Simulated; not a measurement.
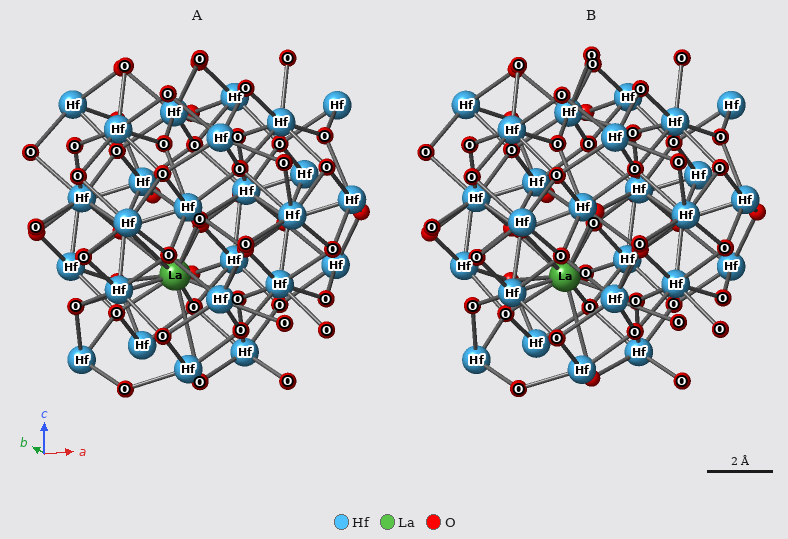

Two geometries of a defect cell of composition Hf31LaO63 (cell charge −1), drawn at one scale. One is the start of a relaxation, the other its converged end. A ball-and-stick model of the atoms within 5.8 Å of the atom that moves most (axes of the cell of the calculation (origin shifted)), seen slightly off an axis.

The calculation used an electronic-structure code, DFT, PBEsol, PAW, plane waves. (plane-wave cutoff 420 eV; k-point mesh 1 × 1 × 1; mesh shifted by (0.25, 0.25, 0.25); collinear spin; atoms relaxed in a fixed cell; force threshold 0.03 eV/Å; at most 80 steps)

Which geometry has the lower energy?

Answer. Structure B is the relaxed one. An O atom moves most: 0.26 Å roughly along [1 −1 3]. By element the largest moves are O 0.26 Å, La 0.26 Å, Hf 0.10 Å. The cell stays as it was. Among the contacts that change: La–O 3.248 → 2.889 Å, La–O 2.121 → 2.459 Å, La–O 3.687 → 3.353 Å, La–O 2.267 → 2.520 Å. Bond angles that change, for instance: Hf–O–La 123.8° → 110.0°, Hf–O–La 126.6° → 114.4°, Hf–O–Hf 129.5° → 140.6°. The energy falls by 3.206 eV per cell of the calculation in 6 geometry steps. The largest force component goes from 4.6 to 0.021 eV/Å. The program noted that the starting moments weren't kept.

Limits of the set-up: the cell is charged, on a uniform background, and energies carry no finite-size correction.

Cost: the PBEsol relaxation behind this (95 atoms in its input) needed 10 s on one NVIDIA GB200 GPU, with 8 threads of Arm Neoverse V2. Launch command: `dft run in.yaml --threads 8 --pin off --max-ram 118750MiB --runs-dir r --events-out ev --progress --plain --backend cuda --devices 0, --max-vram 170GiB`. The host was shared, and the program was a development build.
